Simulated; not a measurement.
# Simulated STM of Rh(110)-(2x1)-Pb surface alloy, part 3 of 3

Wanted: filled- and empty-state images of Rh(110)-(2x1)-Pb surface alloy.

Plane-wave DFT, PBE, built-in PAW (the session's first sound run).

So far, work function, upper face (eV): step 2 (relaxing the slab) 4.11; step 3 (images and spectra) 4.11.

**4. Another functional: hamiltonian.xc = "lda"**

This step: plane-wave DFT, LDA, built-in PAW; Tersoff-Hamann images, but for the change named below.

The geometry is kept and the functional is LDA; other changes against the main runs: but for the change named below files.

Input file input.yaml:

```yaml
crystal:
  lattice:
    - [3.8, 0.0, 0.0]
    - [0.0, 5.374011537, 0.0]
    - [0.0, 0.0, 22.738011537]
  atoms:
    - { symbol: Rh, position: [0.0, 0.0, 0.3738233656] }
    - { symbol: Rh, position: [0.0, 0.5, 0.3738233656] }
    - { symbol: Rh, position: [0.5, 0.25, 0.4329095738] }
    - { symbol: Rh, position: [0.5, 0.75, 0.4329095738] }
    - { symbol: Rh, position: [0.0, 0.0, 0.490626598] }
    - { symbol: Rh, position: [0.0, 0.5, 0.491735608] }
    - { symbol: Rh, position: [0.5, 0.2469208248, 0.5525428137] }
    - { symbol: Rh, position: [0.5, 0.7530791752, 0.5525428137] }
    - { symbol: Rh, position: [0.0, 0.0, 0.60919691] }
    - { symbol: Pb, position: [0.0, 0.5, 0.6322253086] }
kpoints:
  mp_grid: { grid: [16, 12, 1] }
hamiltonian:
  xc: lda
scf:
  occupations: { method: fermi_dirac, width: 0.05 }
  convergence: { dr2_threshold: 1.0e-09 }
  n_extra_bands: 22
efield:
  axis: 3
  dipole_correction: true
  ramp_position: 0.97
  ramp_width: 0.06
output:
  band_densities: [{ e_range: [-1.0, 0] }, { e_range: [0, 1.0] }]
  write_potential: true
  write_density: true
  volumetric_format: npy
```

Run with:

```
$ dft run input.yaml --threads 4 --pin off --max-ram 6144MiB --backend cpu --events-out ev --progress --plain --runs-dir out
```

Numbers of over 12 decimals in the logs are rounded to 6 here.

The log of the run:

```text
[...]
Crystal: 10 atoms, lattice volume = 464.338 Å³
Basis set: ecut = 420 eV, 9031 PW (Γ)
Bands: 106, of which v1, the nominal top of the filled ones, is band 84 counted from 1 (83 counted from 0)
Symmetry: 4 space group operations
[...]
k-points: 63 of 192
[...]
SCF iter   1: F=—  HF=-68103.997128 eV  |F-HF|=—  |Δ(HF+E_count)|=         —  Δρ=1.25e-2  dr2=3.49e0  ethr=1.77e-3  p=0.085 e·Å  D=3.32e-2 V/Å  ΔV_dip=-0.75 eV  dr2_dipole=9.98e-1  V_vac-E_F(+/−)=3.93/4.69 eV  ⟨swp⟩=8.7  Hψ=32879  notcnv=0  defer=214
[...]
SCF iter  13: F=-68103.865810 eV  HF=-68103.865810 eV  |F-HF|=7.86e-10  |Δ(HF+E_count)|=   2.10e-9  Δρ=1.52e-7  dr2=2.27e-10  ethr=1.00e-12  p=0.067 e·Å  D=2.60e-2 V/Å  ΔV_dip=-0.59 eV  dr2_dipole=2.83e-11  V_vac-E_F(+/−)=4.44/5.04 eV  ⟨swp⟩=15.1  Hψ=22848  notcnv=0
SCF 1 converged in 13 iterations: F = -68103.865810 eV  dr2 = 2.27e-10
[...]
SCF converged after 13 iterations
Free energy (F): -68103.865810 eV
[...]
Internal energy: -68103.702877 eV  (E = F + TS)
E sigma→0 (E₀):  -68103.784344 eV
Entropy (-TS):   -0.162933 eV (-16.293 meV/atom)
Fermi energy:    3.332108 eV
Dipole field:    D = 0.026017 V/Å  (p = 0.066763 e·Å, saw-weighted, corrected)
Work function:   Φ+ = 4.4448 eV   Φ− = 5.0364 eV
[...]
--- Band table (eV; the first three rows and the last of 63) ---
  k-point 0: bands = [... 80 lower, 3.3294, 3.3415, 3.3670, 3.5624, 3.6198, 3.7287, 3.9797, 4.1118, ... 18 higher]
  k-point 1: bands = [... 80 lower, 3.2894, 3.3210, 3.4261, 3.5811, 3.6158, 3.6699, 3.9758, 4.0731, ... 18 higher]
  k-point 2: bands = [... 80 lower, 3.2438, 3.3373, 3.4502, 3.4623, 3.5836, 3.7088, 3.8637, 4.0637, ... 18 higher]
  k-point 62: bands = [... 80 lower, 2.6087, 2.7210, 3.0446, 3.0470, 3.1557, 3.2261, 3.4644, 4.1188, ... 18 higher]
--- Band densities, each state counted as filled ---
  window                                       electrons  max residual (eV)  cut levels
  e_range: [-1, 0]                             16.593750             4.9e-6           0
  e_range: [0, 1]                              13.343750             4.7e-4           0
```

The job ended after 2 min (4 threads of Arm Neoverse V2, shared host; peak memory 3.4 GiB; 8.1 min of CPU time).

Numbers from this step:

| Item | Value |
| --- | --- |
| energy at zero smearing | -68103.7843 eV |
| work function, upper face | 4.445 eV |
| work function, lower face | 5.036 eV |
| dipole along the normal | 0.06676 e·Å |
| decay constant at -1 V | 1.196 Å⁻¹ |
| decay constant at +1 V | 1.129 Å⁻¹ |
| step between the vacuum levels | -0.5916 eV |

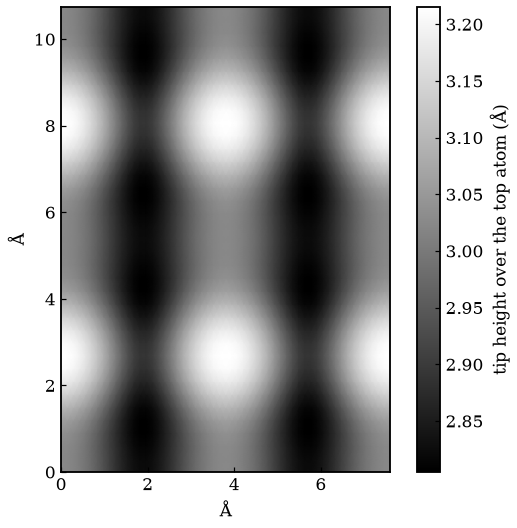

Tip height over the top atom over a1 and a2. Constant current at the density 1.807e-04 e/Å^3, sample bias -1 V. The cell is repeated, with its origin at the lower left corner.

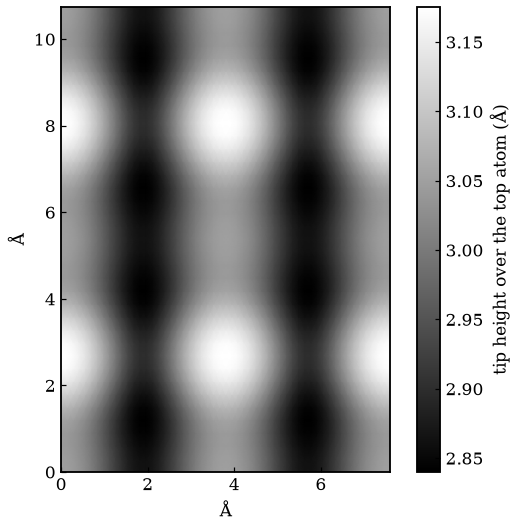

Tip height over the top atom over a1 and a2. Constant current at the density 2.332e-04 e/Å^3, sample bias +1 V. The cell is repeated, with its origin at the lower left corner.

The work function comes to 4.44 eV, +0.33 eV from the first level.

**5. Another functional: hamiltonian.xc = "r2scan"**

This step: plane-wave DFT, r2SCAN, built-in PAW; Tersoff-Hamann images, but for the change named below.

The geometry is kept and the functional is r2SCAN; other changes against the main runs: but for the change named below files and cutoff 420 → 500.

Edit input.yaml of step 4 so:

```diff
@@ -19,3 +19,3 @@
 hamiltonian:
-  xc: lda
+  xc: r2scan
 scf:
```

The log of the run:

```text
[...]
Crystal: 10 atoms, lattice volume = 464.338 Å³
Basis set: ecut = 500 eV, 11705 PW (Γ), exchange–correlation on 120×160×720 points (64 copies of the dense FFT grid, shifted against one another)
Bands: 106, of which v1, the nominal top of the filled ones, is band 84 counted from 1 (83 counted from 0)
Symmetry: 4 space group operations
[...]
k-points: 63 of 192
[...]
SCF iter   1: F=—  HF=-69653.271753 eV  |F-HF|=—  |Δ(HF+E_count)|=         —  Δρ=1.10e-2  dr2=2.22e0  dr2_τ=1.04e-1  ethr=1.77e-3  p=0.085 e·Å  D=3.32e-2 V/Å  ΔV_dip=-0.75 eV  dr2_dipole=6.70e-1  V_vac-E_F(+/−)=3.92/4.67 eV  ⟨swp⟩=8.4  Hψ=30680  notcnv=0  defer=229
[...]
SCF iter  18: F=-69653.335867 eV  HF=-69653.335867 eV  |F-HF|=3.93e-10  |Δ(HF+E_count)|=  5.82e-11  Δρ=7.45e-8  dr2=1.40e-10  dr2_τ=1.92e-12  ethr=1.00e-12  p=0.048 e·Å  D=1.87e-2 V/Å  ΔV_dip=-0.43 eV  dr2_dipole=7.20e-12  V_vac-E_F(+/−)=4.18/4.61 eV  ⟨swp⟩=5.0  Hψ=10312  notcnv=0
SCF 1 converged in 18 iterations: F = -69653.335867 eV  dr2 = 1.40e-10
[...]
SCF converged after 18 iterations
an eigenvalue changed by more than its tolerance at an iteration that met the thresholds in force, so the SCF went on 2 times, its first undamped step at iteration 14: the last check found none over its tolerance
Free energy (F): -69653.335867 eV
[...]
Internal energy: -69653.183740 eV  (E = F + TS)
E sigma→0 (E₀):  -69653.259803 eV
Entropy (-TS):   -0.152127 eV (-15.213 meV/atom)
Fermi energy:    3.617902 eV
Dipole field:    D = 0.018707 V/Å  (p = 0.048003 e·Å, saw-weighted, corrected)
Work function:   Φ+ = 4.1809 eV   Φ− = 4.6062 eV
[...]
--- Band table (eV; the first three rows and the last of 63) ---
  k-point 0: bands = [... 80 lower, 3.5928, 3.6466, 3.6492, 3.8622, 3.8984, 4.0126, 4.3069, 4.4483, ... 18 higher]
  k-point 1: bands = [... 80 lower, 3.5891, 3.6356, 3.6821, 3.8283, 3.9428, 3.9429, 4.3082, 4.4072, ... 18 higher]
  k-point 2: bands = [... 80 lower, 3.5177, 3.6493, 3.6996, 3.7269, 3.8493, 4.0263, 4.1989, 4.4018, ... 18 higher]
  k-point 62: bands = [... 80 lower, 2.8825, 2.9922, 3.3090, 3.3194, 3.4078, 3.5244, 3.7894, 4.4962, ... 18 higher]
--- Band densities, each state counted as filled ---
  window                                       electrons  max residual (eV)  cut levels
  e_range: [-1, 0]                             16.052083             3.2e-6           0
  e_range: [0, 1]                              12.989583             4.0e-4           0
```

Elapsed: 5.1 min, on 4 threads; peak memory 4.9 GiB; 21 min of CPU time.

This step gave:

| Item | Value |
| --- | --- |
| energy at zero smearing | -69653.2598 eV |
| work function, upper face | 4.181 eV |
| work function, lower face | 4.606 eV |
| dipole along the normal | 0.04800 e·Å |
| decay constant at -1 V | 1.184 Å⁻¹ |
| decay constant at +1 V | 1.109 Å⁻¹ |
| step between the vacuum levels | -0.4254 eV |

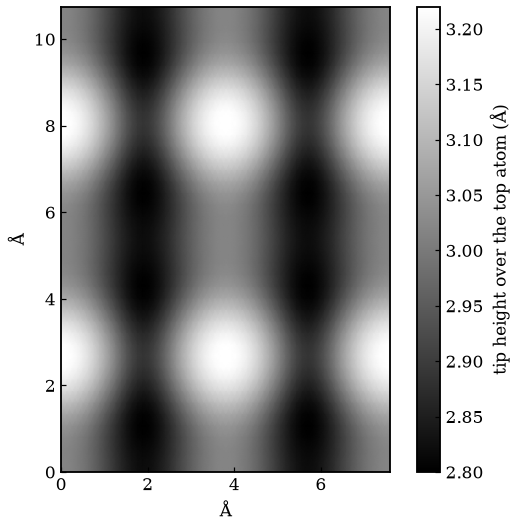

Tip height over the top atom over a1 and a2. Constant current at the density 1.724e-04 e/Å^3, sample bias -1 V. The cell is repeated, with its origin at the lower left corner.

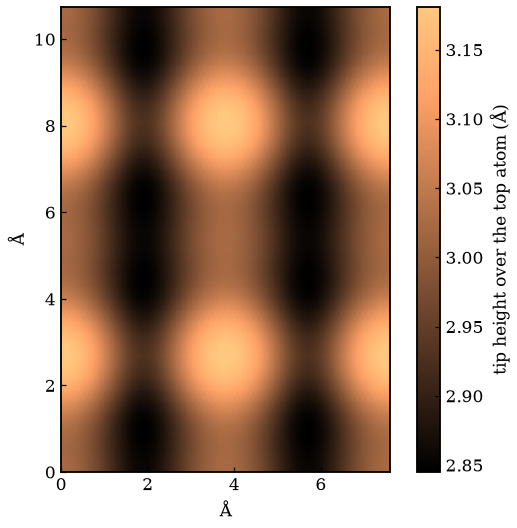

Tip height over the top atom over a1 and a2. Constant current at the density 2.310e-04 e/Å^3, sample bias +1 V. The cell is repeated, with its origin at the lower left corner.

The work function comes to 4.18 eV, +0.07 eV from the first level.

**6. The same run with other settings**

This step: plane-wave DFT, PBE, built-in PAW; Tersoff-Hamann images.

A run with a changed input: it repeats the earlier run that gave the images with kpoints.mp_grid.grid from [16, 12, 1] to [4, 3, 1]; its output block differs too.

Edit input.yaml of step 5 so:

```diff
@@ -17,5 +17,5 @@
 kpoints:
-  mp_grid: { grid: [16, 12, 1] }
+  mp_grid: { grid: [4, 3, 1] }
 hamiltonian:
-  xc: r2scan
+  xc: pbe
 scf:
```

The log of the run:

```text
[...]
Crystal: 10 atoms, lattice volume = 464.338 Å³
Basis set: ecut = 420 eV, 9031 PW (Γ)
Bands: 106, of which v1, the nominal top of the filled ones, is band 84 counted from 1 (83 counted from 0)
Symmetry: 4 space group operations
[...]
k-points: 6 of 12
[...]
SCF iter   1: F=—  HF=-69527.832314 eV  |F-HF|=—  |Δ(HF+E_count)|=         —  Δρ=1.02e-2  dr2=2.62e0  ethr=1.77e-3  p=0.085 e·Å  D=3.32e-2 V/Å  ΔV_dip=-0.75 eV  dr2_dipole=8.15e-1  V_vac-E_F(+/−)=3.72/4.47 eV  ⟨swp⟩=8.2  Hψ=2930  notcnv=0  defer=18
[...]
SCF iter  13: F=-69527.784598 eV  HF=-69527.784598 eV  |F-HF|=1.75e-9  |Δ(HF+E_count)|=   5.69e-9  Δρ=3.27e-7  dr2=8.30e-10  ethr=1.00e-12  p=0.059 e·Å  D=2.28e-2 V/Å  ΔV_dip=-0.52 eV  dr2_dipole=4.13e-12  V_vac-E_F(+/−)=4.11/4.62 eV  ⟨swp⟩=16.0  Hψ=2419  notcnv=0
SCF 1 converged in 13 iterations: F = -69527.784598 eV  dr2 = 8.30e-10
[...]
SCF converged after 13 iterations
Free energy (F): -69527.784598 eV
[...]
Internal energy: -69527.607736 eV  (E = F + TS)
E sigma→0 (E₀):  -69527.696167 eV
Entropy (-TS):   -0.176862 eV (-17.686 meV/atom)
Fermi energy:    3.692179 eV
Dipole field:    D = 0.022801 V/Å  (p = 0.058509 e·Å, saw-weighted, corrected)
Work function:   Φ+ = 4.1054 eV   Φ− = 4.6239 eV
[...]
--- Band table (eV; the first three rows and the last of 6) ---
  k-point 0: bands = [... 80 lower, 3.7061, 3.7088, 3.7249, 3.9448, 3.9924, 4.1054, 4.3556, 4.4974, ... 18 higher]
  k-point 1: bands = [... 80 lower, 3.3932, 3.4369, 3.5669, 3.6816, 3.8551, 3.9176, 4.0299, 4.0427, ... 18 higher]
  k-point 2: bands = [... 80 lower, 3.4766, 3.4874, 3.6336, 3.6853, 3.7789, 4.2554, 4.3238, 4.4114, ... 18 higher]
  k-point 5: bands = [... 80 lower, 3.1606, 3.2346, 3.4786, 3.5321, 3.6119, 3.6447, 3.8874, 4.0589, ... 18 higher]
--- Band densities, each state counted as filled ---
  window                                       electrons  max residual (eV)  cut levels
  e_range: [-1, 0]                             16.333333             4.6e-6           0
  e_range: [0, 1]                              13.000000             2.5e-4           0
```

Elapsed: 9.8 s, on 4 threads; peak memory 1.3 GiB.

| quantity | this run | earlier run | difference |
| --- | --- | --- | --- |
| work function, upper face (eV) | 4.105 | 4.111 | -0.0059 |
| work function, lower face (eV) | 4.624 | 4.650 | -0.027 |
| dipole along the normal (e·Å) | 0.05851 | 0.06084 | -0.0023 |
| decay constant at -1 V (Å⁻¹) | 1.140 | 1.145 | -0.0045 |
| corrugation at -1 V, setpoint from 3 Å (Å) | 0.4156 | 0.4533 | -0.038 |
| decay constant at +1 V (Å⁻¹) | 1.064 | 1.075 | -0.011 |
| corrugation at +1 V, setpoint from 3 Å (Å) | 0.4566 | 0.3796 | 0.077 |

What moves beyond 0.01 in its unit (for the dipole 0.5 % and 5e-5 e·Å, for corrugations under 0.1 Å a tenth of their size): corrugation at +1 V, setpoint from 3 Å (+0.077 Å), dipole along the normal (-0.00233 e·Å), corrugation at -1 V, setpoint from 3 Å (-0.0377 Å), work function, lower face (-0.0266 eV) and decay constant at +1 V (-0.0108 Å⁻¹).

The change shows in the results, which are not taken further.

**7. The same run with other settings**

An input spoilt on purpose, to show how the run answers: it repeats the earlier run that gave the images with efield.ramp_width from 0.06 to 0.9, and scf.max_iter set to 60; its output block differs too.

Edit input.yaml of step 6 so:

```diff
@@ -17,3 +17,3 @@
 kpoints:
-  mp_grid: { grid: [4, 3, 1] }
+  mp_grid: { grid: [16, 12, 1] }
 hamiltonian:
@@ -24,2 +24,3 @@
   n_extra_bands: 22
+  max_iter: 60
 efield:
@@ -28,3 +29,3 @@
   ramp_position: 0.97
-  ramp_width: 0.06
+  ramp_width: 0.9
 output:
```

The log of the run:

```text
scf.n_extra_bands = 22 over 84 filled bands (N_el = 167.0): the run solves 106 bands
Engine: dft, aarch64-unknown-linux-gnu
Pseudopotentials: kind: paw
Pseudopotential: Rh, paw, valence charge 17, recommended cutoff 420 eV (normal), Rh.paw
Pseudopotential: Pb, paw, valence charge 14, recommended cutoff 420 eV (normal), Pb.paw
Functional definition: PBE
  parameter kappa = 0.804
  parameter beta = 0.066725
  exchange = pbe_x(kappa = kappa, mu = beta*pi^2/3)
  correlation = pbe_c(beta = beta)
Crystal: 10 atoms, lattice volume = 464.338 Å³
Basis set: ecut = 420 eV, 9031 PW (Γ)
Bands: 106, of which v1, the nominal top of the filled ones, is band 84 counted from 1 (83 counted from 0)
Symmetry: 4 space group operations
Space group: Pmm2 (ITA 25), of the structure as read, at distance tolerance 7.7e-5 Å
k-points: 63 of 192
Non-local potential: Rh, projectors of the file, l = 0: 3, l = 1: 2, l = 2: 2, l = 3: 1
Non-local potential: Pb, projectors of the file, l = 0: 2, l = 1: 2, l = 2: 2, l = 3: 2
PAW form: soft (Blöchl's): semilocal exchange-correlation on the pseudo side does not see the compensation charge
PAW one-centre angular grid: Rh, 590 points (default); XC on 64 Gauss nodes
PAW one-centre angular grid: Pb, 590 points (default); XC on 64 Gauss nodes
Initial density: superposition of atomic densities (neutral atoms: chi_scale 0, normalization atom), corrected by the library's trained network
Initial wavefunctions: pseudopotential atomic-orbital guess
Functional: x = pbe(κ = 0.804, μ = 0.219515), c = pbe(β = 0.066725)
Error: efield: ion 0 (Rh) at fractional coordinate 0.3738 along the field axis lies inside the sawtooth ramp with 2 of the planes that the density is read on at each end, [0.9575, 0.8825] — the ramp must sit in vacuum (an ion there feels the fictitious reversed slope); set or move the ramp (efield.ramp_position / ramp_width) or move the geometry
```

Wall time 0.4 s (4 threads); peak memory 1.3 GiB.

The program refused the input before any cycle.

The program's message: “Error: efield: ion 0 (Rh) at fractional coordinate 0.3738 along the field axis lies inside the sawtooth ramp with 2 of the planes that the density is read on at each end, [0.9575, 0.8825] — the ramp m …”

The fault put into the input: a ramp so wide that it reaches the atoms.

**8. Summary of results**

```yaml
work_function: 4.11 eV
filled_states_sample_bias_minus_0p3_v_setpoint_the_mean_density_at_3_a: corrugation 0.67 Å, highest over Pb
filled_states_sample_bias_minus_0p3_v_setpoint_the_mean_density_at_4p5_a: corrugation 0.36 Å, highest over Pb
filled_states_sample_bias_minus_1_v_setpoint_the_mean_density_at_3_a: corrugation 0.45 Å, highest over Pb
filled_states_sample_bias_minus_1_v_setpoint_the_mean_density_at_4p5_a: corrugation 0.22 Å, highest over Pb
filled_states_sample_bias_minus_2_v_setpoint_the_mean_density_at_3_a: corrugation 0.57 Å, highest over Pb
filled_states_sample_bias_minus_2_v_setpoint_the_mean_density_at_4p5_a: corrugation 0.28 Å, highest over Pb
empty_states_sample_bias_plus_0p3_v_setpoint_the_mean_density_at_3_a: corrugation 0.68 Å, highest over Pb
empty_states_sample_bias_plus_0p3_v_setpoint_the_mean_density_at_4p5_a: corrugation 0.43 Å, highest over Pb
empty_states_sample_bias_plus_1_v_setpoint_the_mean_density_at_3_a: corrugation 0.38 Å, highest over Pb
empty_states_sample_bias_plus_1_v_setpoint_the_mean_density_at_4p5_a: corrugation 0.13 Å, highest over Pb
empty_states_sample_bias_plus_2_v_setpoint_the_mean_density_at_3_a: corrugation 0.77 Å, highest over Pb
empty_states_sample_bias_plus_2_v_setpoint_the_mean_density_at_4p5_a: corrugation 0.41 Å, highest over Pb
```

**Reading.** The bright spots lie over Pb in the filled states and over Pb in the empty states, with corrugations from 0.13 to 0.77 Å. Between 3 and 5 Å the density falls as exp(−2κz) with κ from 0.90 to 1.18 Å⁻¹, so the current drops by a factor of 6.0 to 11 per ångström. The Tersoff-Hamann model takes an s-wave tip and leaves out forces between tip and sample. The in-plane cell was held at the value typed in, not relaxed. Spin-orbit coupling is left out, which matters for the bands of elements this heavy.

[Logs are printed without paths, hosts, clocks, repeated set-up lines and the standing remarks that a program may print on its own settings, such as how far it seeks lower states.]

[Hosts, paths, dates, database ids (printed as entryN), source tags and the programs' standing remarks are cut or masked in the printed files.]
